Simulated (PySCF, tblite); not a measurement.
# BClFH: bond homolysis

What do calculations give for the bond homolysis of BClFH (`FBCl`)?

Programs: tblite 0.8.0 and PySCF 2.14.0, with routines of our own; each step states its level. All values are computed. Atoms count from 0.

### Step 1. The starting structure

4 atoms, charge 0, multiplicity 1; geometry from: start built from the parent or by distance geometry.

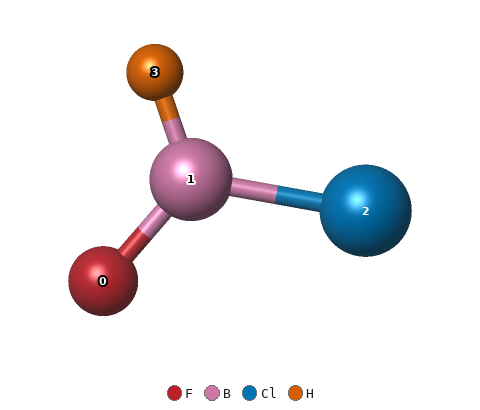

The starting geometry (fluorine red, boron pink, chlorine blue, hydrogen orange).

### Step 2. Geometry optimisation with GFN2-xTB

What the job is given:

```
{"job": {"kind": "relax", "xc": "GFN2-xTB", "basis": "xTB"}, "charge": 0, "multiplicity": 1}
F     -1.078200    -0.980300    -0.025500
B     -0.124900     0.078400     0.038000
Cl     1.703100    -0.299500    -0.013500
H     -0.479500     1.210900    -0.044700
```

The run is started by

```console
OMP_NUM_THREADS=1 python redox_run.py task.json out
```

This one command runs all jobs of the session in turn.

The log of the run:

```text
step      E/eV     max force
  0    -301.58720    3.562
  1    -301.86446    1.982
  2    -302.00048    3.088
  3    -302.07768    0.790
  4    -302.09156    0.264
  5    -302.09416    0.202
  6    -302.09959    0.206
  7    -302.10070    0.121
  8    -302.10098    0.027
  9    -302.10101    0.026
 10    -302.10106    0.035
 11    -302.10109    0.025
 12    -302.10110    0.007
```

Step by step:

| step | energy from step 0 (eV) | largest force (eV/Å) |
| --- | --- | --- |
| 0 | 0.0000 | 3.5619 |
| 1 | -0.2773 | 1.9819 |
| 2 | -0.4133 | 3.0879 |
| 3 | -0.4905 | 0.7902 |
| 4 | -0.5044 | 0.2638 |
| 5 | -0.5070 | 0.2021 |
| 6 | -0.5124 | 0.2058 |
| 7 | -0.5135 | 0.1208 |
| 8 | -0.5138 | 0.0274 |
| 9 | -0.5138 | 0.0260 |
| 10 | -0.5139 | 0.0352 |
| 11 | -0.5139 | 0.0250 |
| 12 | -0.5139 | 0.0073 |

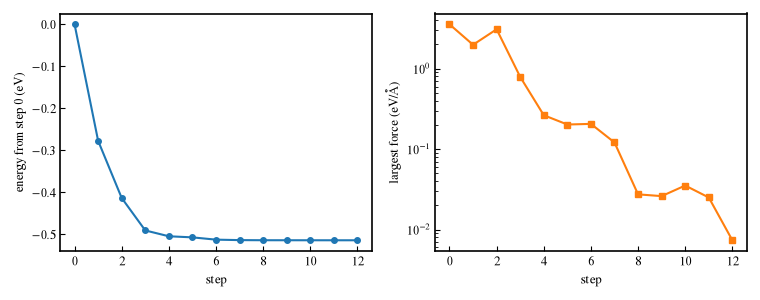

Energy and largest force along the relaxation.

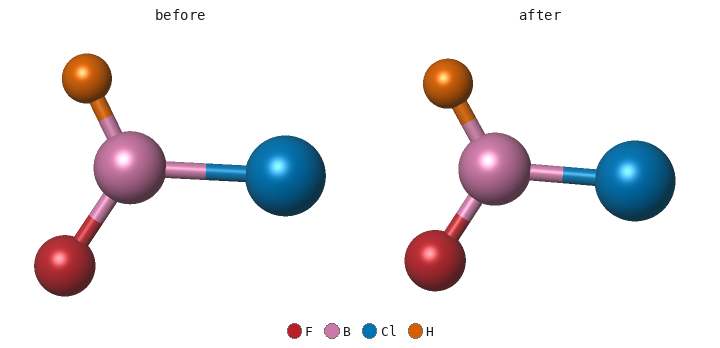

The geometry before (left) and after (right).

Distances of close pairs at the start and the end, largest changes first:

```
  bond  before (Å)  after (Å)  change (Å)
B1–Cl2       1.867      1.689      -0.178
 F0–B1       1.426      1.316      -0.110
 B1–H3       1.190      1.172      -0.018
```

The final coordinates are the input of the step that follows.

### Step 3. Infrared spectrum with GFN2-xTB

What the job is given:

```
{"job": {"kind": "ir", "xc": "GFN2-xTB", "basis": "xTB"}, "charge": 0, "multiplicity": 1}
F     -0.960327    -0.913769    -0.007199
B     -0.086930     0.070508    -0.012447
Cl     1.557070    -0.318248    -0.000030
H     -0.489345     1.171054    -0.026032
```

The log of the run:

```text
mode    cm-1     km/mol
  1     367.9     13.59
  2     696.2     58.45
  3     747.1     25.88
  4    1025.0     74.29
  5    1201.3    398.76
  6    2627.6     67.68
ZPE 39.866  H(298)-E 51.361  G(298)-E -27.116 kJ/mol  S 263.21 J/(mol K)
```

Which atoms move in the most intense modes:

| cm⁻¹ | km/mol | atoms |
| --- | --- | --- |
| 368 | 13.6 | F0 51 %, Cl2 31 %, B1 16 % |
| 696 | 58.5 | H3 61 %, B1 36 % |
| 747 | 25.9 | B1 63 %, Cl2 23 %, H3 12 % |
| 1025 | 74.3 | H3 85 % |
| 1201 | 398.8 | B1 65 %, F0 32 % |
| 2628 | 67.7 | H3 92 % |

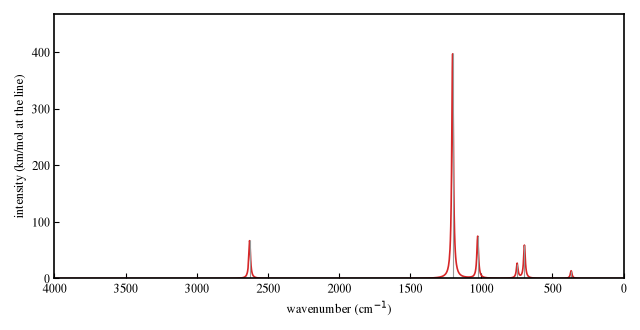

The infrared spectrum from these modes, unscaled. Lines are broadened to a width of 14 cm⁻¹ (Lorentzian).

### Step 4. Optimising the geometry at PBE0-D3(BJ)/def2-SVP

What the job is given:

```
{"job": {"xc": "PBE0", "basis": "def2-SVP", "d3": "d3bj", "grid": 1, "kind": "geom"}, "charge": 0, "multiplicity": 1}
F     -0.960327    -0.913769    -0.007199
B     -0.086930     0.070508    -0.012447
Cl     1.557070    -0.318248    -0.000030
H     -0.489345     1.171054    -0.026032
```

The log of the run:

```text
step   0  E = -585.06047091  max force = 0.029508
step   1  E = -585.06225180  max force = 0.012769
step   2  E = -585.06255392  max force = 0.001731
step   3  E = -585.06257230  max force = 0.000657
step   4  E = -585.06257620  max force = 0.001363
step   5  E = -585.06258199  max force = 0.000603
step   6  E = -585.06258616  max force = 0.000379
optimisation converged
```

Wall time 4.2 s (1 thread of Arm Neoverse V1, shared host).

Step by step:

| step | energy from step 0 (eV) | largest force component (eV/Å) |
| --- | --- | --- |
| 0 | 0.0000 | 1.5174 |
| 1 | -0.0485 | 0.6566 |
| 2 | -0.0567 | 0.0890 |
| 3 | -0.0572 | 0.0338 |
| 4 | -0.0573 | 0.0701 |
| 5 | -0.0574 | 0.0310 |
| 6 | -0.0576 | 0.0195 |

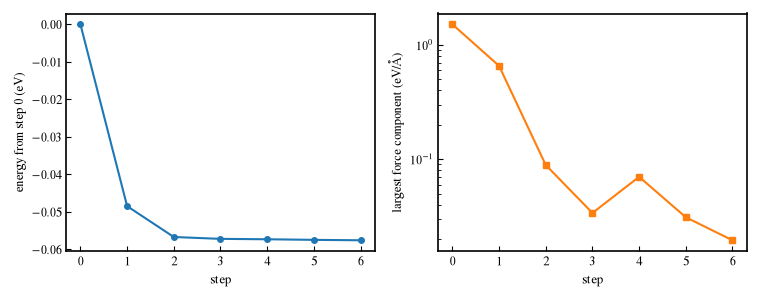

Energy and force, step by step.

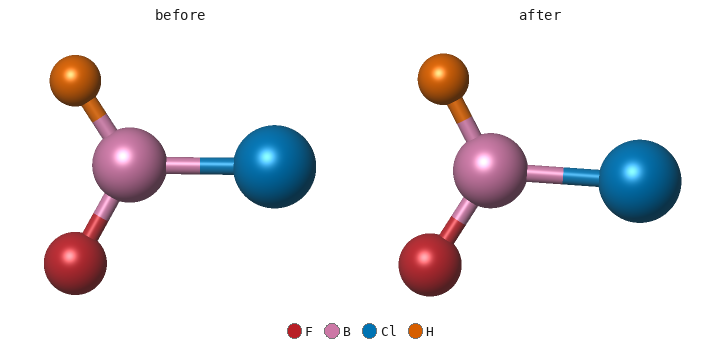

Before and after, at one scale.

Close pairs (by a distance rule), those that changed most:

```csv
bond,before (Å),after (Å),change (Å)
B1–Cl2,1.689,1.745,+0.056
B1–H3,1.172,1.202,+0.030
F0–B1,1.316,1.310,-0.006
```

The end geometry stands in the next job.

```
                         at the end point                 value
  point group (found at 0.08 Å tolerance)                    Cs
rotational constants (GHz, main isotopes)  61.452, 5.604, 5.135
                        dipole moment (D)                  0.64
```

### Step 5. Harmonic vibrations (BClFH): PBE0-D3(BJ)/def2-SVP

What the job is given:

```
{"job": {"xc": "PBE0", "basis": "def2-SVP", "d3": "d3bj", "grid": 2, "kind": "hessian"}, "charge": 0, "multiplicity": 1}
F     -1.033847    -0.849018    -0.012215
B     -0.102122     0.072266    -0.011933
Cl     1.569537    -0.428444     0.001926
H     -0.403371     1.235955    -0.021095
```

The log of the run:

```text
coarse grid: 4416 points
cycle   1  E = -584.9652851490  dE =  1.946e-01  |g| = 4.429e-01  |ddm| = 2.011e+00
cycle   2  E = -584.9243291345  dE =  4.096e-02  |g| = 6.749e-01  |ddm| = 7.895e-01
cycle   3  E = -585.0016434062  dE = -7.731e-02  |g| = 4.096e-02  |ddm| = 4.693e-01
cycle   4  E = -585.0019712101  dE = -3.278e-04  |g| = 1.619e-02  |ddm| = 6.161e-02
cycle   5  E = -585.0020413028  dE = -7.009e-05  |g| = 2.700e-03  |ddm| = 2.004e-02
cycle   6  E = -585.0020434606  dE = -2.158e-06  |g| = 3.835e-04  |ddm| = 3.104e-03
final grid: 39936 points
cycle   7  E = -585.0624522018  dE = -2.031e-05  |g| = 1.534e-03  |ddm| = 1.056e-02
cycle   8  E = -585.0624526354  dE = -4.335e-07  |g| = 9.438e-04  |ddm| = 3.486e-03
cycle   9  E = -585.0624528362  dE = -2.009e-07  |g| = 1.837e-04  |ddm| = 1.201e-03
cycle  10  E = -585.0624528404  dE = -4.160e-09  |g| = 9.478e-05  |ddm| = 1.781e-04
cycle  11  E = -585.0624528419  dE = -1.553e-09  |g| = 1.018e-05  |ddm| = 7.140e-05
cycle  12  E = -585.0624528420  dE = -2.126e-11  |g| = 2.166e-06  |ddm| = 1.116e-05
converged SCF energy = -585.0624528420

mode    cm-1
  1     404.6
  2     824.6
  3     857.9
  4    1107.9
  5    1351.7
  6    2700.1
ZPE 43.346  H(298)-E 54.504  G(298)-E -23.602 kJ/mol  S 261.97 J/(mol K)
```

It took 8.3 s on 1 thread of Arm Neoverse V1, shared host; peak memory 0.63 GiB.

Zero-point energy 43.35 kJ/mol (xTB gave 39.87).

### Step 6. Single point (BClFH): PBE0-D3(BJ)/def2-TZVP

Geometry: PBE0-D3(BJ)/def2-SVP.

What the job is given:

```
{"job": {"kind": "sp", "xc": "PBE0", "basis": "def2-TZVP", "d3": "d3bj", "grid": 2}, "charge": 0, "multiplicity": 1}
F     -1.033847    -0.849018    -0.012215
B     -0.102122     0.072266    -0.011933
Cl     1.569537    -0.428444     0.001926
H     -0.403371     1.235955    -0.021095
```

The log of the run:

```text
coarse grid: 4416 points
cycle   1  E = -585.3333804952  dE =  2.217e-01  |g| = 4.493e-01  |ddm| = 1.570e+00
cycle   2  E = -585.2910281112  dE =  4.235e-02  |g| = 7.110e-01  |ddm| = 5.073e-01
cycle   3  E = -585.3673076108  dE = -7.628e-02  |g| = 3.956e-02  |ddm| = 2.821e-01
cycle   4  E = -585.3675673701  dE = -2.598e-04  |g| = 2.354e-02  |ddm| = 4.693e-02
cycle   5  E = -585.3676789282  dE = -1.116e-04  |g| = 3.395e-03  |ddm| = 1.731e-02
cycle   6  E = -585.3676815575  dE = -2.629e-06  |g| = 1.288e-03  |ddm| = 3.077e-03
final grid: 39936 points
cycle   7  E = -585.3697355250  dE = -5.284e-05  |g| = 3.303e-03  |ddm| = 2.338e-02
cycle   8  E = -585.3697355387  dE = -1.373e-08  |g| = 3.074e-03  |ddm| = 3.748e-03
cycle   9  E = -585.3697368582  dE = -1.320e-06  |g| = 7.354e-04  |ddm| = 1.779e-03
cycle  10  E = -585.3697369414  dE = -8.319e-08  |g| = 1.404e-04  |ddm| = 3.598e-04
cycle  11  E = -585.3697369445  dE = -3.069e-09  |g| = 4.546e-05  |ddm| = 1.230e-04
converged SCF energy = -585.3697369445
```

Run time: 1.1 s. Hardware: 1 thread of Arm Neoverse V1, shared host.

### Step 7. Optimising the geometry with GFN2-xTB

This step treats BHF radical, labelled `[BH]F` (the label fixes atoms and charge, not where charge and spin sit).

What the job is given:

```
{"job": {"kind": "relax", "xc": "GFN2-xTB", "basis": "xTB"}, "charge": 0, "multiplicity": 2}
F     -1.017600    -0.855100    -0.017500
B     -0.112900     0.080900    -0.034900
H     -0.385900     1.228300    -0.017900
```

The log of the run:

```text
step      E/eV     max force
  0    -174.60942    0.560
  1    -174.61377    0.298
  2    -174.61746    0.321
  3    -174.62308    0.155
  4    -174.62335    0.040
  5    -174.62338    0.006
```

Step by step:

| step | energy from step 0 (eV) | largest force (eV/Å) |
| --- | --- | --- |
| 0 | 0.0000 | 0.5602 |
| 1 | -0.0043 | 0.2982 |
| 2 | -0.0080 | 0.3207 |
| 3 | -0.0137 | 0.1549 |
| 4 | -0.0139 | 0.0396 |
| 5 | -0.0140 | 0.0060 |

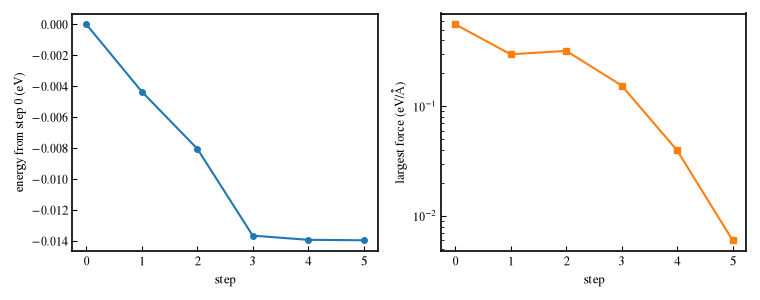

Energy and force, step by step.

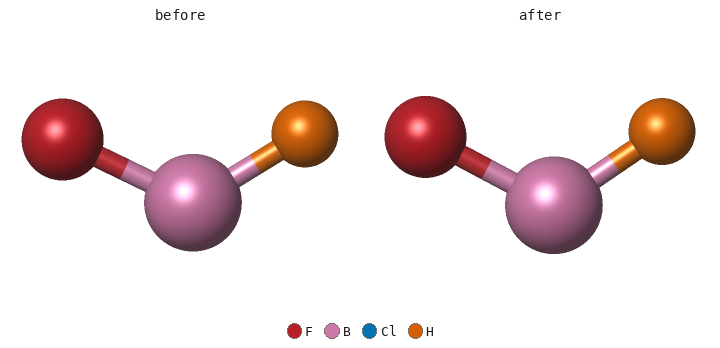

The geometry before (left) and after (right).

Distances of close pairs at the start and the end, largest changes first:

| bond | before (Å) | after (Å) | change (Å) |
| --- | --- | --- | --- |
| F0–B1 | 1.302 | 1.307 | +0.006 |
| B1–H2 | 1.180 | 1.175 | -0.005 |

The next job starts from the end point, and lists it.

### Step 8. Infrared spectrum with GFN2-xTB

What the job is given:

```
{"job": {"kind": "ir", "xc": "GFN2-xTB", "basis": "xTB"}, "charge": 0, "multiplicity": 2}
F     -1.025568    -0.828154    -0.017053
B     -0.082195     0.076929    -0.035834
H     -0.408616     1.205352    -0.017463
```

The log of the run:

```text
mode    cm-1     km/mol
  1     926.4     53.74
  2    1309.4    144.71
  3    2562.3    112.83
ZPE 28.699  H(298)-E 38.772  G(298)-E -29.309 kJ/mol  S 228.34 J/(mol K)
```

Which atoms move in the most intense modes:

| cm⁻¹ | km/mol | atoms |
| --- | --- | --- |
| 926 | 53.7 | H2 80 %, B1 12 % |
| 1309 | 144.7 | B1 63 %, F0 34 % |
| 2562 | 112.8 | H2 92 % |

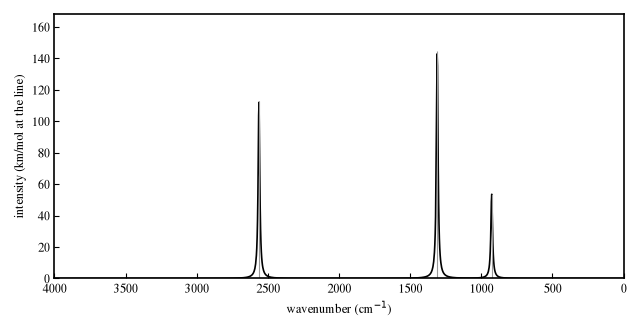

The infrared spectrum from these modes, unscaled. Lines are broadened to a width of 14 cm⁻¹ (Lorentzian).

### Step 9. Relaxing the molecule at PBE0-D3(BJ)/def2-SVP

This step treats BHF radical, labelled `[BH]F` (the label fixes atoms and charge, not where charge and spin sit).

What the job is given:

```
{"job": {"xc": "PBE0", "basis": "def2-SVP", "d3": "d3bj", "grid": 1, "kind": "geom"}, "charge": 0, "multiplicity": 2}
F     -1.025568    -0.828154    -0.017053
B     -0.082195     0.076929    -0.035834
H     -0.408616     1.205352    -0.017463
```

The log of the run:

```text
step   0  E = -125.01843129  max force = 0.021901
step   1  E = -125.01966943  max force = 0.003430
step   2  E = -125.01968794  max force = 0.000713
step   3  E = -125.01968549  max force = 0.000171
optimisation converged
```

Wall time 1.4 s (1 thread of Arm Neoverse V1, shared host).

Step by step:

```
step  energy from step 0 (eV)  largest force component (eV/Å)
   0                   0.0000                          1.1262
   1                  -0.0337                          0.1764
   2                  -0.0342                          0.0367
   3                  -0.0341                          0.0088
```

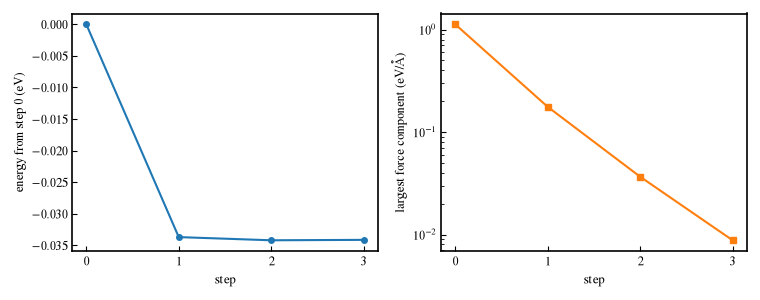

Energy and force, step by step.

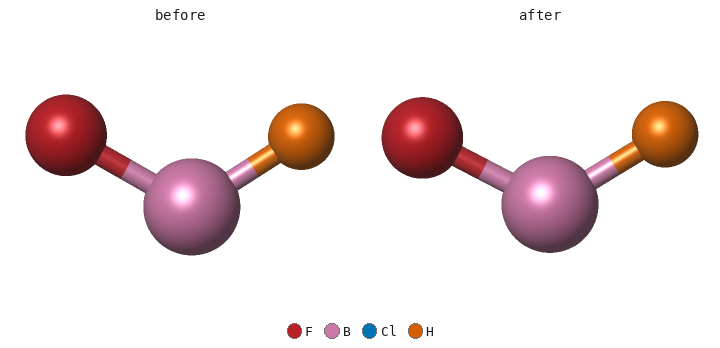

The geometry before (left) and after (right).

Close pairs (by a distance rule), those that changed most:

```
 bond  before (Å)  after (Å)  change (Å)
B1–H2       1.175      1.217      +0.042
F0–B1       1.307      1.300      -0.007
```

The final coordinates are the input of the step that follows.

```csv
at the end point,value
point group (found at 0.08 Å tolerance),Cs
"rotational constants (GHz, main isotopes)","567.8, 36.084, 33.928"
dipole moment (D),0.47
⟨S²⟩,0.751
```

### Step 10. Harmonic vibrations (BHF radical): PBE0-D3(BJ)/def2-SVP

What the job is given:

```
{"job": {"xc": "PBE0", "basis": "def2-SVP", "d3": "d3bj", "grid": 2, "kind": "hessian"}, "charge": 0, "multiplicity": 2}
F     -1.004227    -0.863896    -0.024978
B     -0.100632     0.070698    -0.034692
H     -0.411520     1.247326    -0.010680
```

The log of the run:

```text
coarse grid: 2792 points
cycle   1  E = -124.9704514791  dE =  6.548e-02  |g| = 2.915e-01  |ddm| = 1.359e+00
cycle   2  E = -124.9236160237  dE =  4.684e-02  |g| = 4.846e-01  |ddm| = 4.830e-01
cycle   3  E = -125.0027406366  dE = -7.912e-02  |g| = 1.638e-02  |ddm| = 3.184e-01
cycle   4  E = -125.0029470522  dE = -2.064e-04  |g| = 4.447e-03  |ddm| = 2.787e-02
cycle   5  E = -125.0029654654  dE = -1.841e-05  |g| = 1.040e-03  |ddm| = 1.246e-02
cycle   6  E = -125.0029674609  dE = -1.995e-06  |g| = 3.345e-04  |ddm| = 3.193e-03
final grid: 28184 points
cycle   7  E = -125.0195700460  dE = -1.885e-05  |g| = 8.591e-04  |ddm| = 7.177e-03
cycle   8  E = -125.0195702537  dE = -2.077e-07  |g| = 7.155e-04  |ddm| = 1.804e-03
cycle   9  E = -125.0195704150  dE = -1.613e-07  |g| = 2.458e-04  |ddm| = 7.532e-04
cycle  10  E = -125.0195704367  dE = -2.165e-08  |g| = 3.340e-05  |ddm| = 2.171e-04
cycle  11  E = -125.0195704375  dE = -8.000e-10  |g| = 6.639e-06  |ddm| = 4.637e-05
cycle  12  E = -125.0195704375  dE = -4.920e-11  |g| = 1.580e-06  |ddm| = 1.491e-05
converged SCF energy = -125.0195704375

mode    cm-1
  1    1008.8
  2    1358.8
  3    2552.4
ZPE 29.428  H(298)-E 39.461  G(298)-E -28.565 kJ/mol  S 228.16 J/(mol K)
```

Wall time 4.1 s (1 thread of Arm Neoverse V1, shared host); peak memory 0.44 GiB.

Zero-point energy 29.43 kJ/mol (xTB gave 28.70).

(Part 1 of 4 ends here.)
